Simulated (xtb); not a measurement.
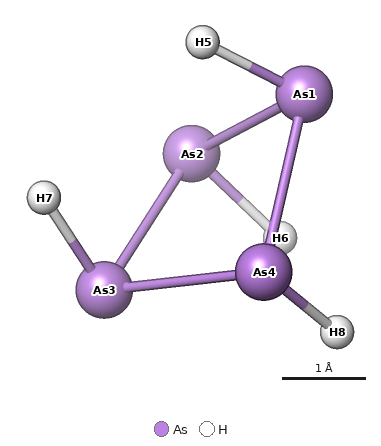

The structure as given in the input (ball-and-stick view, seen at a tilt; atoms are numbered from 1 in the order of the input). Bond lengths as drawn: As–As 2.46 Å and As–H 1.54 Å.

**Run report: As$_{4}$H$_{4}$, geometry relaxation (part 1 of 5)**

- system: As$_{4}$H$_{4}$ (cyclo-(AsH)4)
- method: GFN2-xTB (xtb 6.7.1)

The geometry comes from this level: GFN2-xTB.

What the program printed
```
* xtb version 6.7.1
   ID    Z sym.   atoms
    1   33 As     1-4
    2    1 H      5-8

           -------------------------------------------------
          |                Calculation Setup                |
           -------------------------------------------------

          program call               : xtb mol.xyz --input xcontrol --opt vtight --gfn 2
          coordinate file            : mol.xyz
          omp threads                :                     1

           -------------------------------------------------
          |                 G F N 2 - x T B                 |
           -------------------------------------------------

      * Hamiltonian:
        H0-scaling (s, p, d)           1.850000    2.230000    2.230000
        zeta-weighting                 0.500000
      * Dispersion:
        s8                             2.700000
        a1                             0.520000
        a2                             5.000000
        s9                             5.000000
      * Repulsion:
        kExp                           1.500000    1.000000
        rExp                           1.000000
      * Coulomb:
        alpha                          2.000000
        third order                    shell-resolved
        anisotropic                    true
        a3                             3.000000
        a5                             4.000000
        cn-shift                       1.200000
        cn-exp                         4.000000
        max-rad                        5.000000

          ...................................................
          :                      SETUP                      :
          :.................................................:
          :  # basis functions                  44          :
          :  # atomic orbitals                  40          :
          :  # shells                           16          :
          :  # electrons                        24          :
          :  max. iterations                   250          :
          :  Hamiltonian                  GFN2-xTB          :
          :  restarted?                      false          :
          :  GBSA solvation                  false          :
          :  PC potential                    false          :
          :  electronic temp.          300.0000000     K    :
          :  accuracy                    1.0000000          :
          :  -> integral cutoff          0.2500000E+02      :
          :  -> integral neglect         0.1000000E-07      :
          :  -> SCF convergence          0.1000000E-05 Eh   :
          :  -> wf. convergence          0.1000000E-03 e    :
          :  Broyden damping             0.4000000          :
          :  net charge                          0          :
          :  unpaired electrons                  0          :
          ...................................................

 iter      E             dE          RMSdq      gap      omega  full diag
   1    -11.5547678 -0.115548E+02  0.740E+00    3.79       0.0  T
   2    -11.5565938 -0.182593E-02  0.465E+00    3.83       1.0  T
   3    -11.5587409 -0.214714E-02  0.263E+00    3.97       1.0  T
   4    -11.5585035  0.237344E-03  0.309E+00    3.98       1.0  T
   5    -11.5590454 -0.541810E-03  0.699E-01    3.96       1.0  T
   6    -11.5591248 -0.794596E-04  0.482E-01    3.96       1.0  T
   7    -11.5591588 -0.339578E-04  0.157E-01    3.97       1.0  T
   8    -11.5591628 -0.403102E-05  0.177E-02    3.97       2.0  T
   9    -11.5591629 -0.486456E-07  0.471E-03    3.97       7.5  T
  10    -11.5591628  0.147964E-07  0.114E-02    3.97       3.1  T
  11    -11.5591629 -0.171855E-07  0.546E-03    3.97       6.5  T
  12    -11.5591629 -0.521201E-08  0.308E-04    3.97     114.9  T
  13    -11.5591629 -0.117808E-10  0.182E-05    3.97    1939.5  T

   *** convergence criteria satisfied after 13 iterations ***

         #    Occupation            Energy/Eh            Energy/eV
      -------------------------------------------------------------
         1        2.0000           -0.6059066             -16.4876
       ...           ...                  ...                  ...
         6        2.0000           -0.4274297             -11.6310
         7        2.0000           -0.4272781             -11.6268
         8        2.0000           -0.4207730             -11.4498
         9        2.0000           -0.3970759             -10.8050
        10        2.0000           -0.3893249             -10.5941
        11        2.0000           -0.3468435              -9.4381
        12        2.0000           -0.3465303              -9.4296 (HOMO)
        13                         -0.2007417              -5.4625 (LUMO)
        14                         -0.2004665              -5.4550
        15                         -0.1808572              -4.9214
        16                         -0.1703810              -4.6363
        17                         -0.1195198              -3.2523
       ...                                ...                  ...
        40                          1.5776927              42.9312
      -------------------------------------------------------------
                  HL-Gap            0.1457886 Eh            3.9671 eV
             Fermi-level           -0.2736360 Eh           -7.4460 eV

 SCC (total)                   0 d,  0 h,  0 min,  0.009 sec
 SCC setup                      ...        0 min,  0.000 sec (  1.002%)
 Dispersion                     ...        0 min,  0.000 sec (  0.300%)
 classical contributions        ...        0 min,  0.000 sec (  0.138%)
 integral evaluation            ...        0 min,  0.001 sec ( 16.938%)
 iterations                     ...        0 min,  0.004 sec ( 51.109%)
 molecular gradient             ...        0 min,  0.003 sec ( 29.294%)
 printout                       ...        0 min,  0.000 sec (  1.120%)

         :::::::::::::::::::::::::::::::::::::::::::::::::::::
         ::                     SUMMARY                     ::
         :::::::::::::::::::::::::::::::::::::::::::::::::::::
         :: total energy             -11.538707294271 Eh    ::
         :: gradient norm              0.003084782460 Eh/a0 ::
         :: HOMO-LUMO gap              3.967110504900 eV    ::
         ::.................................................::
         :: SCC energy               -11.559158595509 Eh    ::
         :: -> isotropic ES           -0.010300960518 Eh    ::
         :: -> anisotropic ES         -0.001272627525 Eh    ::
         :: -> anisotropic XC         -0.000764735586 Eh    ::
         :: -> dispersion             -0.010135979198 Eh    ::
         :: repulsion energy           0.020451301238 Eh    ::
         :: add. restraining           0.000000000000 Eh    ::
         :: total charge              -0.000000000000 e     ::
         :::::::::::::::::::::::::::::::::::::::::::::::::::::

      -----------------------------------------------------------
     |                   =====================                   |
     |                        A N C O P T                        |
     |                   =====================                   |
     |               Approximate Normal Coordinate               |
     |                Rational Function Optimizer                |
      -----------------------------------------------------------
      -----------------------------------------------------------
     |                   =====================                   |
     |                        A N C O P T                        |
     |                   =====================                   |
     |               Approximate Normal Coordinate               |
     |                Rational Function Optimizer                |
      -----------------------------------------------------------

          ...................................................
          :                      SETUP                      :
          :.................................................:
          :   optimization level         verytight          :
          :   max. optcycles                   200          :
          :   ANC micro-cycles                  20          :
          :   degrees of freedom                18          :
          :.................................................:
          :   RF solver                   davidson          :
          :   write xtbopt.log                true          :
          :   linear?                        false          :
          :   energy convergence         0.1000000E-06 Eh   :
          :   grad. convergence          0.2000000E-03 Eh/α :
          :   maxmium RF displ.          1.0000000          :
          :   Hlow (freq-cutoff)         0.1000000E-01      :
          :   Hmax (freq-cutoff)         5.0000000          :
          :   S6 in model hess.         20.0000000          :
          ...................................................

generating ANC from exact Hessian ...
Using Lindh-Hessian (1995)
 Shifting diagonal of input Hessian by    1.8634842333620415E-002
 Lowest  eigenvalues of input Hessian
    0.010000    0.000000    0.000000    0.000000    0.000000    0.000000
    0.000000    0.018695    0.019032    0.019618    0.019791    0.019802
    0.020124    0.020333    0.020345    0.020547    0.061312    0.067315
 Highest eigenvalues
    0.069554    0.069791    0.375404    0.375864    0.376020    0.376408

........................................................................
.............................. CYCLE    1 ..............................
........................................................................

 iter      E             dE          RMSdq      gap      omega  full diag
   1    -11.5591629 -0.115592E+02  0.195E-05    3.97       0.0  T
   2    -11.5591629 -0.230926E-13  0.857E-06    3.97    4126.6  T
   3    -11.5591629  0.479616E-13  0.716E-06    3.97    4938.6  T
     SCC iter.                  ...        0 min,  0.002 sec
     gradient                   ...        0 min,  0.002 sec
 * total energy  :   -11.5387073 Eh     change       -0.1776357E-14 Eh
   gradient norm :     0.0030848 Eh/α   predicted     0.0000000E+00 (-100.00%)
   displ. norm   :     0.1615468 α      lambda       -0.4957650E-03
   maximum displ.:     0.1573740 α      in ANC's #2, #1, #10, ...

........................................................................
.............................. CYCLE    2 ..............................
........................................................................

 iter      E             dE          RMSdq      gap      omega  full diag
   1    -11.5594208 -0.115594E+02  0.161E-01    3.90       0.0  T
   2    -11.5594216 -0.797134E-06  0.105E-01    3.90       1.0  T
   3    -11.5594151  0.647241E-05  0.649E-02    3.90       1.0  T
   4    -11.5594221 -0.695283E-05  0.981E-03    3.90       3.6  T
   5    -11.5594221 -0.305499E-07  0.484E-03    3.90       7.3  T
   6    -11.5594221 -0.717673E-08  0.289E-03    3.90      12.2  T
   7    -11.5594221 -0.335396E-08  0.521E-04    3.90      67.8  T
   8    -11.5594221 -0.146121E-09  0.936E-05    3.90     377.9  T
     SCC iter.                  ...        0 min,  0.003 sec
     gradient                   ...        0 min,  0.003 sec
 * total energy  :   -11.5390924 Eh     change       -0.3850928E-03 Eh
   gradient norm :     0.0042589 Eh/α   predicted    -0.2543504E-03 ( -33.95%)
   displ. norm   :     0.5312444 α      lambda       -0.1476642E-02
   maximum displ.:     0.4864107 α      in ANC's #2, #10, #1, ...

........................................................................
.............................. CYCLE    3 ..............................
........................................................................

 iter      E             dE          RMSdq      gap      omega  full diag
   1    -11.5600050 -0.115600E+02  0.615E-01    3.79       0.0  T
   2    -11.5600075 -0.252872E-05  0.377E-01    3.79       1.0  T
   3    -11.5599213  0.861836E-04  0.234E-01    3.79       1.0  T
   4    -11.5600118 -0.904518E-04  0.530E-02    3.79       1.0  T
   5    -11.5600137 -0.193908E-05  0.131E-02    3.79       2.7  T
   6    -11.5600137  0.775145E-08  0.746E-03    3.79       4.7  T
   7    -11.5600137 -0.271487E-07  0.161E-03    3.79      21.9  T
   8    -11.5600137 -0.995280E-09  0.491E-04    3.79      71.9  T
   9    -11.5600137  0.742695E-11  0.215E-04    3.79     164.1  T
     SCC iter.                  ...        0 min,  0.003 sec
     gradient                   ...        0 min,  0.003 sec
 * total energy  :   -11.5399816 Eh     change       -0.8892471E-03 Eh
   gradient norm :     0.0061758 Eh/α   predicted    -0.9466911E-03 (   6.46%)
   displ. norm   :     0.5672831 α      lambda       -0.1510500E-02
   maximum displ.:     0.4631616 α      in ANC's #2, #10, #1, ...

........................................................................
.............................. CYCLE    4 ..............................
........................................................................

 iter      E             dE          RMSdq      gap      omega  full diag
   1    -11.5591252 -0.115591E+02  0.852E-01    3.78       0.0  T
   2    -11.5591286 -0.336022E-05  0.522E-01    3.79       1.0  T
   3    -11.5588683  0.260262E-03  0.416E-01    3.79       1.0  T
   4    -11.5591379 -0.269599E-03  0.110E-01    3.79       1.0  T
   5    -11.5591492 -0.113356E-04  0.172E-02    3.79       2.1  T
   6    -11.5591492  0.823306E-08  0.702E-03    3.79       5.0  T
   7    -11.5591493 -0.248970E-07  0.199E-03    3.79      17.8  T
   8    -11.5591493  0.405791E-10  0.991E-04    3.79      35.7  T
   9    -11.5591493 -0.415888E-09  0.326E-04    3.79     108.6  T
     SCC iter.                  ...        0 min,  0.003 sec
     gradient                   ...        0 min,  0.003 sec
 * total energy  :   -11.5400509 Eh     change       -0.6929885E-04 Eh
   gradient norm :     0.0118205 Eh/α   predicted    -0.9982984E-03 (1340.57%)
   displ. norm   :     0.1578180 α      lambda       -0.1263181E-02
   maximum displ.:     0.1288815 α      in ANC's #2, #1, #10, ...

........................................................................
.............................. CYCLE    5 ..............................
........................................................................

 iter      E             dE          RMSdq      gap      omega  full diag
   1    -11.5599527 -0.115600E+02  0.347E-01    3.81       0.0  T
   2    -11.5599526  0.510170E-07  0.203E-01    3.81       1.0  T
   3    -11.5598947  0.579542E-04  0.202E-01    3.81       1.0  T
   4    -11.5599546 -0.599115E-04  0.632E-02    3.81       1.0  T
   5    -11.5599583 -0.374353E-05  0.775E-03    3.81       4.6  T
   6    -11.5599583  0.130862E-08  0.553E-03    3.81       6.4  T
   7    -11.5599583 -0.220571E-07  0.110E-03    3.81      32.0  T
   8    -11.5599583  0.817408E-10  0.593E-04    3.81      59.6  T
   9    -11.5599583 -0.145103E-09  0.122E-04    3.81     289.2  T
     SCC iter.                  ...        0 min,  0.003 sec
     gradient                   ...        0 min,  0.002 sec
 * total energy  :   -11.5407669 Eh     change       -0.7159798E-03 Eh
   gradient norm :     0.0069453 Eh/α   predicted    -0.6473204E-03 (  -9.59%)
   displ. norm   :     0.1786625 α      lambda       -0.3983396E-03
   maximum displ.:     0.1670053 α      in ANC's #2, #11, #18, ...

........................................................................
.............................. CYCLE    6 ..............................
........................................................................

 iter      E             dE          RMSdq      gap      omega  full diag
   1    -11.5611862 -0.115612E+02  0.370E-01    3.82       0.0  T
   2    -11.5611869 -0.726059E-06  0.196E-01    3.82       1.0  T
   3    -11.5611795  0.743333E-05  0.729E-02    3.82       1.0  T
   4    -11.5611879 -0.838611E-05  0.208E-02    3.82       1.7  T
   5    -11.5611881 -0.200377E-06  0.763E-03    3.82       4.6  T
   6    -11.5611881  0.189714E-08  0.560E-03    3.82       6.3  T
   7    -11.5611881 -0.309980E-07  0.851E-04    3.82      41.5  T
   8    -11.5611881  0.497007E-10  0.385E-04    3.82      91.9  T
     SCC iter.                  ...        0 min,  0.003 sec
     gradient                   ...        0 min,  0.002 sec
 * total energy  :   -11.5410088 Eh     change       -0.2418858E-03 Eh
   gradient norm :     0.0054516 Eh/α   predicted    -0.2055261E-03 ( -15.03%)
   displ. norm   :     0.4429868 α      lambda       -0.4366235E-03
   maximum displ.:     0.4240677 α      in ANC's #2, #10, #18, ...
```

Timing: the xtb run behind this (8 atoms in its input) took 0.27 s on one thread of Intel Xeon at 2.7 GHz. Command: `xtb mol.xyz --input xcontrol --opt vtight --gfn 2 > xtb.out 2> xtb.err`. The host was shared, so the time is rough.
